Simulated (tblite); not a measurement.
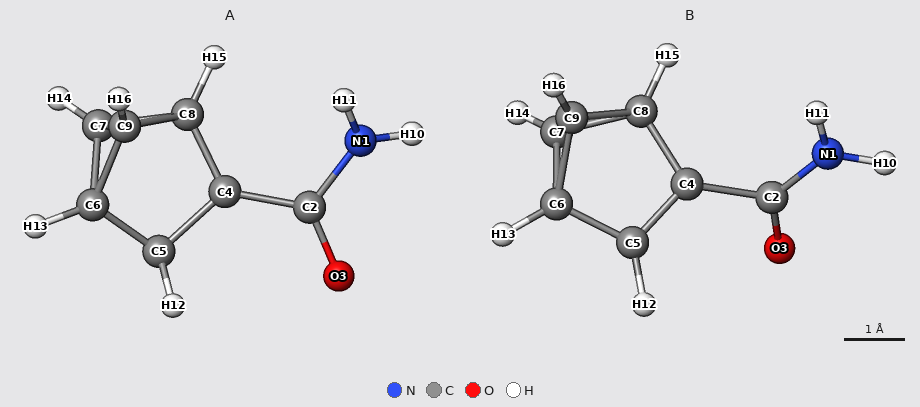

Two geometries of C$_{7}$H$_{7}$NO (charge +1, multiplicity 2), drawn at one scale. One is the start of a relaxation, the other its converged end. Style: ball-and-stick. Shown face on.

Method: GFN2-xTB geometry optimisation, gas phase in tblite. 

Which one is relaxed?

Structure B is the relaxed one. Over 95 geometry steps the energy falls by 202.2 kJ/mol. The atom that moves furthest after the best rigid fit is O3 (1.07 Å). By element the largest moves are O 1.07 Å, H 0.66 Å, C 0.58 Å, N 0.27 Å. Among the contacts that change: C4–C5 1.508 → 1.378 Å, N1–C2 1.444 → 1.324 Å, C2–O3 1.273 → 1.216 Å, C7–H14 1.018 → 1.070 Å. Among the angles between lasting bonds that change: C4–C5–H12 113.2° → 127.3°, O3–C2–C4 122.9° → 111.5°, C6–C5–H12 115.8° → 126.3°. Groups turn about N1–C2 by about 45°, C2–C4 by about 40°.

The GFN2-xTB geometry optimisation behind this (16 atoms in its input) took 0.64 s of wall time on one thread of Arm Neoverse V1, with a peak memory of 0.18 GiB. The host was shared with other jobs, which can slow a run.
